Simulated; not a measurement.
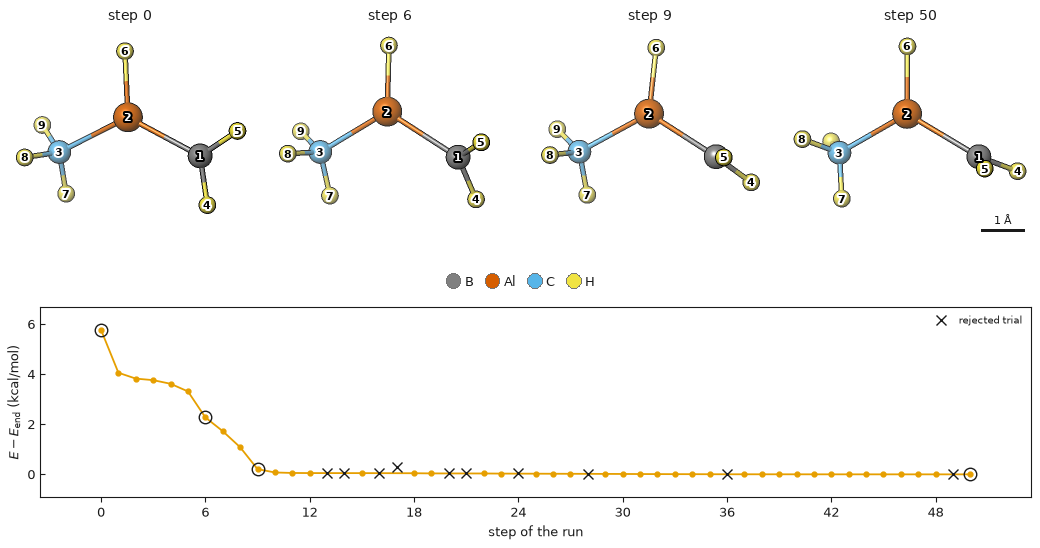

Frames of a relaxation of CH₆AlB, marked on the history of the run. Style: ball-and-stick. Shown at a tilt.

Computed with RKS PBE0-D4/def2-TZVP. Set-up: force threshold 0.005 eV/Å; at most 200 steps.

Q: Describe the path.

A: After 40 accepted moves (50 points after the start) the energy has fallen by 5.77 kcal/mol. The largest force component goes from 0.8 to 0.0013 eV/Å. The line search rejected the trial steps at points 13, 14, 16, 17, 20, 21, 24, 28 and more of the run, counted from 0. The forces were under the threshold at step 18 (counted from 0), but the run went on from there. The largest moves after the best rigid fit, 1.31 Å, are those of H4 and H5. By element the largest moves are H 1.31 Å, Al 0.11 Å, B 0.10 Å, C 0.09 Å. Near-neighbour distances that change, for instance: Al2–C3 1.993 → 1.960 Å, Al2–H6 1.570 → 1.599 Å, B1–Al2 2.090 → 2.119 Å, B1–H4 1.181 → 1.201 Å. Among the angles between lasting bonds that change: B1–Al2–C3 129.6° → 123.2°, C3–Al2–H6 112.3° → 117.7°, Al2–C3–H8 113.3° → 110.2°. Among other motions, groups turn about B1–Al2 by about 85°, Al2–C3 by about 25°. From step 0 to 6: H5 moves most (0.67 Å), energy −3.50 kcal/mol. From step 6 to 9: H atoms move most (0.54 Å), energy −2.06 kcal/mol. From step 9 to 50: H8 moves most (0.53 Å), energy −0.21 kcal/mol.

```
step  E − E(0), kcal/mol  largest force component, eV/Å      note
   0                0.00                         0.8028          
   1               -1.71                         0.3597          
   2               -1.95                         0.0569          
   3               -2.01                         0.0604          
   4               -2.15                         0.4031          
   5               -2.46                         0.5454          
   6               -3.50                         0.3783          
   7               -4.05                         0.5194          
   8               -4.69                         0.5388          
   9               -5.56                         0.2097          
  10               -5.70                         0.0377          
  12               -5.72                         0.0077          
  14               -5.72                         0.0599  rejected
  16               -5.72                         0.1169  rejected
  18               -5.73                         0.0032          
  21               -5.72                         0.0816  rejected
  23               -5.74                         0.0124          
  25               -5.74                         0.0196          
  27               -5.75                         0.0547          
  29               -5.75                         0.0440          
  31               -5.76                         0.0623          
  33               -5.76                         0.0137          
  35               -5.77                         0.0152          
  37               -5.77                         0.0157          
  39               -5.77                         0.0227          
  42               -5.77                         0.0065          
  44               -5.77                         0.0095          
  46               -5.77                         0.0054          
  48               -5.77                         0.0049          
  50               -5.77                         0.0013
```

Run time: the PBE0-D4/def2-TZVP relaxation behind this (9 atoms in its input) took 1.7 min of wall time on 2 threads of Arm Neoverse V2. Command: `dft run in.yaml --threads 2 --pin off --events-out ev --progress --plain --max-ram 4352MiB`. The host was shared with other jobs. The program was a development build.
